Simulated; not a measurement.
## Minibands of GaAs/InP superlattices

Aim: gap, minibands and decay constants of GaAs/InP superlattices of several periods. The crystals are GaAs zinc blende(001) and InP zinc blende(001), on a common net of side 4.066 Å (+0.0 % and -3.5 % against typed lattice constants near PBE's). Layer spacings come from each crystal relaxed along the normal on that net, and the joins take bond lengths estimated from both crystals. The stacks are then relaxed. The first steps treat the bulk crystals alone. r2SCAN has lattice constants of its own, so the true strain differs.

Program: an electronic-structure code. Level of theory: r2SCAN DFT, plane waves, PAW files, in the first sound run; inputs show where later runs differ. Results are calculated unless marked as measured.

**1. The structure**

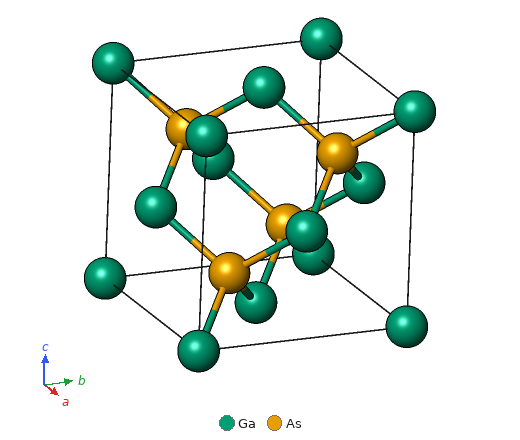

Start, viewed slightly off an axis; gallium teal, arsenic orange. This picture shows the conventional cell, with its axes. Bonds to atoms that aren't drawn are left out. Some periodic images of atoms are drawn too.

**2. Relaxing along the normal, strain 0, crystal GaAs zinc blende(001)**

The crystal is held to the common net and relaxed along the normal.

The input, input.yaml:

```yaml
crystal:
  lattice:
    - [4.066, 0.0, 0.0]
    - [0.0, 4.066, 0.0]
    - [0.0, 0.0, 5.7498653588]
  atoms:
    - { symbol: Ga, position: [0.0, 0.0, 0.0] }
    - { symbol: As, position: [0.5, 0.0, 0.25] }
    - { symbol: Ga, position: [0.5, 0.5, 0.5] }
    - { symbol: As, position: [0.0, 0.5, 0.75] }
kpoints:
  mp_grid: { grid: [6, 6, 4] }
scf:
  occupations: { method: fixed }
  max_iter: 120
hamiltonian:
  xc: r2scan
output: {}
relax:
  f_tol: 0.01
  max_steps: 40
  cell: { fix: [a, b, angles] }
```

The run is started by

```bash
$ dft run input.yaml --threads 4 --pin off --max-ram 10240MiB --backend cpu --events-out ev --progress --plain --runs-dir out
```

Numbers of over 12 decimals in the logs are rounded to 6 here.

The program printed:

```text
Engine: dft, aarch64-unknown-linux-gnu
Pseudopotentials: kind: paw
Pseudopotential: Ga, paw, valence charge 13, recommended cutoff 500 eV (meta_gga), Ga.paw
Pseudopotential: As, paw, valence charge 15, recommended cutoff 500 eV (meta_gga), As.paw
Functional definition: r2SCAN
  parameter k0 = 0.174
  parameter k1 = 0.065
  parameter a1 = 4.9479
  exchange = r2scan_x(k0 = k0, k1 = k1, a1 = a1)
  correlation = r2scan_c
Crystal: 4 atoms, lattice volume = 95.059 Å³
Basis set: ecut = 500 eV, 2429 PW (Γ), exchange–correlation on 120×120×180 points (64 copies of the dense FFT grid, shifted against one another)
Bands: 34, of which v1, the nominal top of the filled ones, is band 28 counted from 1 (27 counted from 0)
Symmetry: 16 space group operations
Space group: I-4m2 (ITA 119), of the structure as read, at distance tolerance 4.6e-5 Å
k-points: 30 of 144 (time reversal used)
Non-local potential: Ga, projectors of the file, l = 0: 2, l = 1: 2, l = 2: 3, l = 3: 1
Non-local potential: As, projectors of the file, l = 0: 2, l = 1: 2, l = 2: 3, l = 3: 1
PAW form: soft (Blöchl's): semilocal exchange-correlation on the pseudo side does not see the compensation charge
PAW frozen core: Ga, regenerated for the run's functional (the file was generated under x = pbe(κ = 0.804, μ = 0.219515), c = pbe(β = 0.066725))
PAW frozen core: As, regenerated for the run's functional (the file was generated under x = pbe(κ = 0.804, μ = 0.219515), c = pbe(β = 0.066725))
PAW one-centre angular grid: Ga, 590 points (default); XC on 160 Gauss nodes
PAW one-centre angular grid: As, 590 points (default); XC on 160 Gauss nodes
Initial density: superposition of atomic densities (neutral atoms: chi_scale 0, normalization atom), corrected by the library's trained network
Initial wavefunctions: pseudopotential atomic-orbital guess
Functional: x = r2scan, c = r2scan; τ floored in thin density (d = 2e-4 eV/Å³)
SCF iter   1: F=—  HF=-17311.449317 eV  |F-HF|=—  |Δ(HF+E_count)|=         —  Δρ=7.95e-3  dr2=2.22e-2  dr2_τ=7.28e-3  ethr=1.77e-3  ⟨swp⟩=4.2  Hψ=3382  notcnv=0  defer=97
preconditioner: auto → Resta (q_TF=auto, 2.498 Å⁻¹)  ε∞=3.2  [insulator: Δε(μ)=0.553 eV  Ē_g=15.269 eV  n_scr=28 (ndim 8)  ℏωp=22.9 eV  f_vac=0.104  ε∞_Penn≈3.2]
SCF iter   2: F=—  HF=-17311.462840 eV  |F-HF|=—  |Δ(HF+E_count)|=   1.35e-2  Δρ=2.04e-3  dr2=2.71e-3  dr2_τ=7.42e-5  ethr=3.97e-5  ⟨swp⟩=2.7  Hψ=2204  notcnv=0  defer=117
SCF iter   3: F=—  HF=-17311.462579 eV  |F-HF|=—  |Δ(HF+E_count)|=   2.61e-4  Δρ=1.77e-3  dr2=1.42e-3  dr2_τ=7.59e-6  ethr=4.84e-6  ⟨swp⟩=2.0  Hψ=1566  notcnv=0  defer=90
automatic band count: iteration 3 solves 33 bands in place of 34: the levels show a gap, and the empty bands left out lie too high to hold charge; the band table lists the bands solved (type scf.n_extra_bands for more)
SCF iter   4: F=—  HF=-17311.462819 eV  |F-HF|=—  |Δ(HF+E_count)|=   2.41e-4  Δρ=3.18e-4  dr2=8.84e-5  dr2_τ=1.33e-6  ethr=2.53e-6  ⟨swp⟩=3.0  Hψ=1866  notcnv=0  defer=90
SCF iter   5: F=—  HF=-17311.462787 eV  |F-HF|=—  |Δ(HF+E_count)|=   3.27e-5  Δρ=1.01e-4  dr2=1.06e-5  dr2_τ=1.83e-7  ethr=1.58e-7  ⟨swp⟩=2.0  Hψ=1806  notcnv=0  defer=26
SCF iter   6: F=—  HF=-17311.462793 eV  |F-HF|=—  |Δ(HF+E_count)|=   6.63e-6  Δρ=3.52e-5  dr2=2.25e-6  dr2_τ=2.34e-8  ethr=1.90e-8  ⟨swp⟩=2.0  Hψ=1433  notcnv=0  defer=30
SCF iter   7: F=—  HF=-17311.462794 eV  |F-HF|=—  |Δ(HF+E_count)|=   5.77e-7  Δρ=9.53e-6  dr2=1.54e-7  dr2_τ=9.38e-10  ethr=4.02e-9  ⟨swp⟩=2.0  Hψ=1206  notcnv=0  defer=35
SCF iter   8: F=-17311.462794 eV  HF=-17311.462794 eV  |F-HF|=1.89e-10  |Δ(HF+E_count)|=   4.78e-9  Δρ=1.22e-6  dr2=2.36e-9  dr2_τ=1.60e-11  ethr=1.79e-10  ⟨swp⟩=4.0  Hψ=3582  notcnv=0
SCF 1 converged in 8 iterations: F = -17311.462794 eV  dr2 = 2.36e-9
  greatest PAW one-centre occupation: 0.999 electrons in one spin orbital (limit 2), on the As atom at site 3 (counted from 0), in its partial waves of l = 2
relax step   1: F+E_penalty+E_count = -17311.46279398 eV  Δ(F+E_penalty+E_count) = +0.000e0 eV  max|allowed force component| = 7.763e-17 eV/Å  Δτ_max = 0.0000 Å  P = -2.885 GPa  Ω = 95.059 Å³  fix = [a, b, alpha, beta, gamma]  reactions: a -2.830, b -2.830 GPa  (8 SCF iters, dr2 threshold 1.00e-7 eV, accepted)
Crystal: 4 atoms, lattice volume = 92.309 Å³
Basis set: ecut = 500 eV, 2373 PW (Γ), exchange–correlation on 120×120×180 points (64 copies of the dense FFT grid, shifted against one another)
Initial density: handed on by an earlier stage of this run
Initial wavefunctions: those handed on with the density
iter 1 solved again at ethr=3.56e-6 eV; its pass at ethr=3.10e-3 eV (dr2=1.99e-3 eV) is discarded
SCF iter   1: F=—  HF=-17311.469828 eV  |F-HF|=—  |Δ(HF+E_count)|=         —  Δρ=1.45e-3  dr2=2.00e-3  dr2_τ=4.44e-3  ethr=3.56e-6  ⟨swp⟩=1.6  Hψ=4951  notcnv=0  defer=57
automatic band count: iteration 1 solves 32 bands in place of 34: the levels show a gap, and the empty bands left out lie too high to hold charge; the band table lists the bands solved (type scf.n_extra_bands for more)
preconditioner: auto → Resta (q_TF=auto, 2.510 Å⁻¹)  ε∞=3.6  [insulator: Δε(μ)=0.693 eV  Ē_g=14.450 eV  n_scr=28 (ndim 8)  ℏωp=23.2 eV  f_vac=0.082  ε∞_Penn≈3.6]
SCF iter   2: F=—  HF=-17311.488267 eV  |F-HF|=—  |Δ(HF+E_count)|=   1.84e-2  Δρ=1.12e-3  dr2=1.30e-3  dr2_τ=7.79e-6  ethr=3.56e-6  ⟨swp⟩=3.0  Hψ=1636  notcnv=0  defer=60
SCF iter   3: F=—  HF=-17311.488440 eV  |F-HF|=—  |Δ(HF+E_count)|=   1.74e-4  Δρ=5.23e-4  dr2=2.92e-4  dr2_τ=2.26e-6  ethr=2.32e-6  ⟨swp⟩=2.0  Hψ=1225  notcnv=0  defer=60
SCF iter   4: F=—  HF=-17311.488540 eV  |F-HF|=—  |Δ(HF+E_count)|=   9.96e-5  Δρ=2.58e-4  dr2=2.72e-5  dr2_τ=4.97e-7  ethr=5.22e-7  ⟨swp⟩=2.0  Hψ=1860  notcnv=0  defer=60
SCF iter   5: F=—  HF=-17311.488518 eV  |F-HF|=—  |Δ(HF+E_count)|=   2.19e-5  Δρ=1.10e-4  dr2=1.08e-5  dr2_τ=8.26e-8  ethr=4.85e-8  ⟨swp⟩=2.0  Hψ=1710  notcnv=0  defer=57
SCF iter   6: F=-17311.488518 eV  HF=-17311.488519 eV  |F-HF|=1.08e-7  |Δ(HF+E_count)|=   4.50e-7  Δρ=1.76e-5  dr2=3.48e-7  dr2_τ=2.76e-9  ethr=7.14e-10  ⟨swp⟩=3.4  Hψ=3985  notcnv=0
SCF 2 converged in 6 iterations: F = -17311.488518 eV  dr2 = 3.48e-7
relax step   2: F+E_penalty+E_count = -17311.48851841 eV  Δ(F+E_penalty+E_count) = -2.572e-2 eV  max|allowed force component| = 1.115e-16 eV/Å  Δτ_max = 0.0000 Å  P = -1.033 GPa  Ω = 92.309 Å³  energy of the carried Pulay correction = +6.503e-4 eV  fix = [a, b, alpha, beta, gamma]  reactions: a -1.603, b -1.603 GPa  (6 SCF iters, dr2 threshold 4.00e-7 eV, accepted)
Crystal: 4 atoms, lattice volume = 92.405 Å³
Basis set: ecut = 500 eV, 2397 PW (Γ), exchange–correlation on 120×120×180 points (64 copies of the dense FFT grid, shifted against one another)
iter 1 solved again at ethr=5.44e-9 eV; its pass at ethr=3.10e-3 eV (dr2=3.05e-6 eV) is discarded
SCF iter   1: F=—  HF=-17311.488498 eV  |F-HF|=—  |Δ(HF+E_count)|=         —  Δρ=5.53e-5  dr2=2.46e-6  dr2_τ=5.71e-6  ethr=5.44e-9  ⟨swp⟩=3.1  Hψ=4370  notcnv=0  defer=9
automatic band count: iteration 1 solves 32 bands in place of 34: the levels show a gap, and the empty bands left out lie too high to hold charge; the band table lists the bands solved (type scf.n_extra_bands for more)
preconditioner: auto → Resta (q_TF=auto, 2.510 Å⁻¹)  ε∞=3.6  [insulator: Δε(μ)=0.725 eV  Ē_g=14.433 eV  n_scr=28 (ndim 8)  ℏωp=23.2 eV  f_vac=0.089  ε∞_Penn≈3.6]
SCF iter   2: F=—  HF=-17311.488526 eV  |F-HF|=—  |Δ(HF+E_count)|=   2.87e-5  Δρ=4.77e-5  dr2=2.12e-6  dr2_τ=1.04e-8  ethr=4.39e-9  ⟨swp⟩=2.3  Hψ=1516  notcnv=0  defer=16
SCF iter   3: F=—  HF=-17311.488527 eV  |F-HF|=—  |Δ(HF+E_count)|=   3.04e-7  Δρ=2.15e-5  dr2=4.31e-7  dr2_τ=3.55e-9  ethr=3.79e-9  ⟨swp⟩=2.0  Hψ=1147  notcnv=0  defer=19
SCF iter   4: F=—  HF=-17311.488527 eV  |F-HF|=—  |Δ(HF+E_count)|=   1.79e-7  Δρ=7.90e-6  dr2=4.58e-8  dr2_τ=4.80e-10  ethr=7.69e-10  ⟨swp⟩=2.0  Hψ=1800  notcnv=0  defer=19
SCF iter   5: F=-17311.488527 eV  HF=-17311.488527 eV  |F-HF|=2.52e-9  |Δ(HF+E_count)|=   3.61e-8  Δρ=4.02e-6  dr2=1.35e-8  dr2_τ=1.26e-10  ethr=5.20e-11  ⟨swp⟩=5.0  Hψ=4044  notcnv=0
SCF 3 converged in 5 iterations: F = -17311.488527 eV  dr2 = 1.35e-8
relax step   3: F+E_penalty+E_count = -17311.48852687 eV  Δ(F+E_penalty+E_count) = -8.460e-6 eV  max|allowed force component| = 7.589e-17 eV/Å  Δτ_max = 0.0000 Å  P = -1.102 GPa  Ω = 92.405 Å³  energy of the carried Pulay correction = +6.274e-4 eV  fix = [a, b, alpha, beta, gamma]  reactions: a -1.651, b -1.651 GPa  (5 SCF iters, dr2 threshold 2.91e-8 eV, accepted)
Initial wavefunctions: pseudopotential atomic-orbital guess (no wavefunctions were taken with the density)
iter 1 solved again at ethr=1.70e-7 eV; its pass at ethr=3.10e-3 eV (dr2=9.53e-5 eV) is discarded
SCF iter   1: F=—  HF=-17311.487984 eV  |F-HF|=—  |Δ(HF+E_count)|=         —  Δρ=3.41e-5  dr2=3.56e-7  dr2_τ=3.80e-7  ethr=1.70e-7  ⟨swp⟩=2.0  Hψ=5546  notcnv=0  defer=119
preconditioner: auto → Resta (q_TF=auto, 2.510 Å⁻¹)  ε∞=3.3  [insulator: Δε(μ)=0.724 eV  Ē_g=15.270 eV  n_scr=28 (ndim 8)  ℏωp=23.2 eV  f_vac=0.088  ε∞_Penn≈3.3]
SCF iter   2: F=—  HF=-17311.487985 eV  |F-HF|=—  |Δ(HF+E_count)|=   1.13e-6  Δρ=2.30e-5  dr2=2.23e-7  dr2_τ=8.94e-9  ethr=6.36e-10  ⟨swp⟩=2.0  Hψ=1492  notcnv=0  defer=66
SCF iter   3: F=—  HF=-17311.487985 eV  |F-HF|=—  |Δ(HF+E_count)|=   7.40e-8  Δρ=3.24e-6  dr2=4.14e-9  dr2_τ=7.37e-10  ethr=3.99e-10  ⟨swp⟩=2.0  Hψ=1504  notcnv=0  defer=66
SCF iter   4: F=—  HF=-17311.487985 eV  |F-HF|=—  |Δ(HF+E_count)|=   1.34e-8  Δρ=1.46e-6  dr2=1.18e-9  dr2_τ=1.15e-11  ethr=7.40e-12  ⟨swp⟩=2.0  Hψ=1512  notcnv=0  defer=66
SCF iter   5: F=—  HF=-17311.487985 eV  |F-HF|=—  |Δ(HF+E_count)|=  2.04e-10  Δρ=3.74e-7  dr2=3.92e-11  dr2_τ=2.94e-12  ethr=1.00e-12  ⟨swp⟩=3.0  Hψ=4296  notcnv=0
SCF iter   6: F=-17311.487985 eV  HF=-17311.487985 eV  |F-HF|=7.28e-12  |Δ(HF+E_count)|=  1.35e-10  Δρ=2.24e-7  dr2=2.03e-11  dr2_τ=4.13e-13  ethr=1.00e-12  ⟨swp⟩=4.0  Hψ=3605  notcnv=0
SCF 4 converged in 6 iterations: F = -17311.487985 eV  dr2 = 2.03e-11
relax step   4: F+E_penalty+E_count = -17311.48798483 eV  Δ(F+E_penalty+E_count) = +5.420e-4 eV  max|allowed force component| = 7.221e-17 eV/Å  Δτ_max = 0.0000 Å  P = -1.107 GPa  Ω = 92.405 Å³  fix = [a, b, alpha, beta, gamma]  reactions: a -1.654, b -1.654 GPa  stress off target by 1.29e-2 GPa on what of the cell is left free  SCF on the basis re-selected at this cell (its energy is not comparable with the rows above)  (6 SCF iters)
basis re-selected at this cell: Δ(F+E_penalty+E_count) = +5.420e-4 eV, ΔP = -0.005 GPa vs the last step (what re-selecting the basis moved, of the pressure what is left beyond the Pulay correction that the steps carried, after the strain that the cell walked since its last selection, with what the two solves' SCF thresholds leave and, on support functions, any second-order correction that the steps lacked; it is no m [...]
SCF converged after 6 iterations
Free energy (F): -17311.487985 eV
Harris-Foulkes:  -17311.487985 eV  (|F-HF|=7.28e-12)
Internal energy: -17311.487985 eV  (E = F + TS)
E sigma→0 (E₀):  -17311.487985 eV
Fermi energy:    7.742887 eV
--- Per-component energies (eV) ---
  E_band       = -676.667425
  E_kinetic    = 435.965129
  E_local      = -7902.205167  (includes V_loc(G=0)·N_el)
  E_nonlocal   = -485.696944
  E_hartree    = 3979.481078
  E_xc         = -272.574313
  E_vxc        = -286.937399  (∫ρ·V_xc dr)
  E_paw        = -7704.269229  (= ΣΔE_a)
  E_vpaw       = -411.759776  (= ΣTr[D̂ρ^β])
  E_aug_tail   = -0.000091  (compensation charges beyond the density's cutoff)
  E_vtau       = 15.004804  (kinetic-family band-sum trace: ∫τ·v_τ [+ j·A + Jᵃ·Aᵃ] dr)
  E_ewald      = -5357.967494
  E_core_change = -4.220955  (= ΣΔE_core)
  E_smearing   = -0.000000  (= −TS)
  E_closure    = 0.000000  (closes the sum)
  Σ components = -17311.487985   (vs F -17311.487985, Δ=0.00e0)
--- Forces (eV/Å), atoms counted from 1 ---
  atom   1  Ga     0.00000000    -0.00000000    -0.00000000
  atom   2  As    -0.00000000     0.00000000    -0.00000000
  atom   3  Ga     0.00000000    -0.00000000    -0.00000000
  atom   4  As    -0.00000000     0.00000000    -0.00000000
  max |Σ_I F_I| component: 2.62e-16 eV/Å
--- Stress (GPa, compression-positive) ---
       -1.653981       0.000000       0.000000
        0.000000      -1.653981       0.000000
        0.000000       0.000000      -0.012880
  P = ⅓ Tr σ = -1.1069 GPa (-11.069 kbar)
--- Relaxed structure (3 steps of the walk, 3 accepted, 1 SCFs on fresh bases) ---
  F+E_penalty+E_count = -17311.48798483 eV   max|allowed force component| = 7.221e-17 eV/Å   (the final SCF, on the basis selected at the relaxed cell)
  cell:  # Å, volume = 92.4047 Å³
    - [4.066, 0, 0]
    - [0, 4.066, 0]
    - [0, 0, 5.589325]
  atoms:
    - { symbol: Ga, position: [0, 0, 0] }
    - { symbol: As, position: [0.5, 0, 0.250000] }
    - { symbol: Ga, position: [0.5, 0.5, 0.500000] }
    - { symbol: As, position: [0, 0.5, 0.750000] }
```

It took 16 s on 4 threads of Arm Neoverse V2, shared host; peak memory 0.53 GiB; 61 s of CPU time.

The steps of the relaxation:

```csv
step,energy less that of the first step (eV),largest force component (eV/Å),pressure (GPa),volume (Å³)
1,0.0000,0.0000,-2.89,95.06
2,-0.0257,0.0000,-1.03,92.31
3,-0.0257,0.0000,-1.10,92.40
4*,-0.0252,0.0000,-1.11,92.40
```

Relaxation steps marked * repeat the geometry before them on a plane-wave basis chosen anew for their cell, so energy and pressure can jump there.

Forces are held to the 16 operations that the run works with; a distortion that breaks them can't arise in this run.

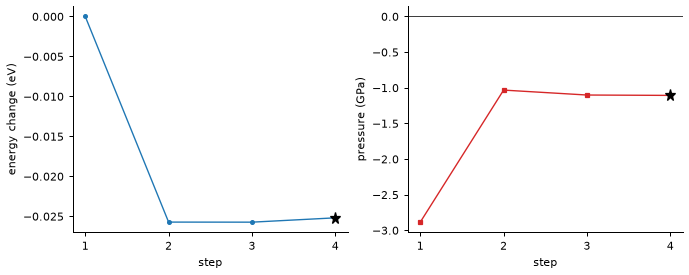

Energy and pressure along the relaxation. Stars mark steps on a basis chosen anew.

```csv
cell as run,before,after,change
a (Å),4.066,4.066,+0.0 %
b (Å),4.066,4.066,+0.0 %
c (Å),5.750,5.589,-2.8 %
volume (Å³/atom),23.76,23.10,-2.8 %
```

The relaxed structure:

```cif
data_structure
_symmetry_space_group_name_H-M 'P 1'
_symmetry_Int_Tables_number 1
_cell_length_a 4.0660
_cell_length_b 4.0660
_cell_length_c 5.5893
_cell_angle_alpha 90.000
_cell_angle_beta 90.000
_cell_angle_gamma 90.000
_cell_volume 92.40
loop_
_atom_site_label
_atom_site_type_symbol
_atom_site_fract_x
_atom_site_fract_y
_atom_site_fract_z
_atom_site_occupancy
Ga1 Ga 0.00000 0.00000 0.00000 1
As2 As 0.50000 0.00000 0.25000 1
Ga3 Ga 0.50000 0.50000 0.50000 1
As4 As 0.00000 0.50000 0.75000 1
```

This step gave:

```yaml
free_energy: -17311.4880 eV
fermi_energy: 7.743 eV
pressure: -1.107 GPa
```

**3. The bulk crystal and its band edges, strain 0, crystal GaAs zinc blende(001)**

The band edges of this cell are searched, off the mesh as well.

input.yaml: that of step 2 with these lines changed.

```diff
@@ -4,3 +4,3 @@
     - [0.0, 4.066, 0.0]
-    - [0.0, 0.0, 5.7498653588]
+    - [0.0, 0.0, 5.5893246219]
   atoms:
@@ -12,2 +12,3 @@
   mp_grid: { grid: [6, 6, 4] }
+  band_path: { path: [VBM, CBM], npoints: 24 }
 scf:
@@ -17,6 +18,7 @@
   xc: r2scan
-output: {}
-relax:
-  f_tol: 0.01
-  max_steps: 40
-  cell: { fix: [a, b, angles] }
+output:
+  eigenvalues: true
+checkpoint:
+  write: GaAs.run
+  compress: false
+  write_wavefunctions: false
```

The program printed:

```text
[...]
Crystal: 4 atoms, lattice volume = 92.405 Å³
Basis set: ecut = 500 eV, 2397 PW (Γ), exchange–correlation on 120×120×180 points (64 copies of the dense FFT grid, shifted against one another)
Bands: 34, of which v1, the nominal top of the filled ones, is band 28 counted from 1 (27 counted from 0)
Symmetry: 16 space group operations
[...]
k-points: 30 of 144 (time reversal used)
[...]
SCF iter   1: F=—  HF=-17311.471828 eV  |F-HF|=—  |Δ(HF+E_count)|=         —  Δρ=8.02e-3  dr2=2.21e-2  dr2_τ=8.11e-3  ethr=1.77e-3  ⟨swp⟩=4.5  Hψ=3405  notcnv=0  defer=108
[...]
SCF iter   8: F=-17311.487985 eV  HF=-17311.487985 eV  |F-HF|=3.42e-10  |Δ(HF+E_count)|=   9.16e-9  Δρ=1.15e-6  dr2=2.03e-9  dr2_τ=1.42e-11  ethr=1.79e-10  ⟨swp⟩=8.6  Hψ=3680  notcnv=0
SCF 1 converged in 8 iterations: F = -17311.487985 eV  dr2 = 2.03e-9
[...]
NSCF: frozen V_eff on 40 k-points
[...]
SCF converged after 8 iterations
Free energy (F): -17311.487985 eV
[...]
Internal energy: -17311.487985 eV  (E = F + TS)
E sigma→0 (E₀):  -17311.487985 eV
Fermi energy:    7.742870 eV
[...]
--- Band table (eV; the first three rows and the last of 30) ---
  k-point 0: bands = [... 24 lower, 4.8158, 7.5832, 7.5832, 7.7429, 8.4667, 9.3216, 9.4170, 11.6293, ... 2 higher]
  k-point 1: bands = [... 24 lower, 5.0854, 5.7785, 6.9189, 6.9189, 9.2419, 10.1876, 10.2127, 11.0407, ... 2 higher]
  k-point 2: bands = [... 24 lower, 5.8503, 5.8503, 5.8503, 5.8503, 9.7633, 9.7633, 11.2653, 11.2653, ... 2 higher]
  k-point 29: bands = [... 24 lower, 4.1070, 4.1070, 4.3055, 4.3055, 12.7696, 12.7696, 12.8739, 12.8739, ... 2 higher]
```

Elapsed: 16 s, on 4 threads; peak memory 0.52 GiB; 59 s of CPU time.

This step gave:

* gap on the k-mesh: 0.7238 eV
* gap on path: 0.7238 eV, by band count; negative where bands overlap
* edge places on path: 0, 0 1/A along the path

Levels at VBM (eV): -6.87, -2.93, -2.93, -0.16, -0.16, 0.00, 0.72, 1.58, 1.67, 3.89, 3.97, 3.97.

The searched edges give 0.724 eV, as on the mesh.

[end of part 1 of 5]

[Logs are printed without paths, hosts, clocks, repeated set-up lines and the standing remarks that a program may print on its own settings, such as how far it seeks lower states.]

[Hosts, paths, dates, database ids (printed as entryN), source tags and the programs' standing remarks are cut or masked in the printed files.]
